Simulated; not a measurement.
The resistivity against temperature computed for Hf2Re in the C11b ordering, space group I4/mmm.

Level of theory: DFT PBE, scalar-relativistic, plane waves, PAW. Settings: cutoff 420 eV, 6×6×6 k-mesh, Methfessel-Paxton occupations, smearing width 0.2 eV, 8×8×8 scattering mesh, electron occupations off, 2×2×2 q-mesh. The resistivity is not converged: the component that moves most changes by 89 % between the two finest meshes at 300 K. No spin–orbit coupling, which matters for Hf and Re. The structure is a hand-built model.

The structure was built from a prototype and need not be the compound's stable phase.

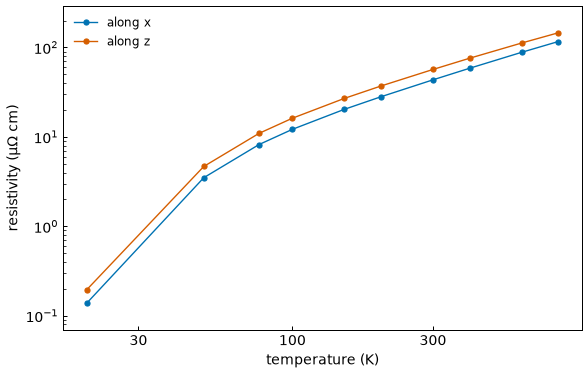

Resistivity against temperature.

Q: What does this show?

The resistivity is 43.5 μΩ cm at 300 K (along x), going as T^1.0 above 200 K; 56.8 μΩ cm at 300 K (along z), going as T^1.0 above 200 K. Above the Debye range the phonon population grows as T, and so does the scattering: the resistivity is close to linear in T.

Phonon-limited, linearised Boltzmann equation on a 8x8x8 mesh. Table of resistivity by temperature; values in μΩ cm:

```tsv
temperature (K)	along x	along z
20	0.138	0.195
50	3.50	4.67
77	8.21	10.9
100	12.2	16.2
150	20.3	26.9
200	28.1	37.1
300	43.5	56.8
400	58.6	75.9
600	88.2	112
800	117	146
```

Run time: 2.5 min on 4 threads of Arm Neoverse V2, shared host (DFPT phonons and electron-phonon coupling, PBE, Hf2Re, 3 atoms, k-mesh 6×6×6, cutoff 420 eV, q-mesh 2×2×2, dense mesh 8×8×8).

[Logs are printed without paths, hosts, clocks, repeated set-up lines and the standing remarks that a program may print on its own settings, such as how far it seeks lower states.]

[Hosts, paths, dates, database ids (printed as entryN), source tags and the programs' standing remarks are cut or masked in the printed files.]
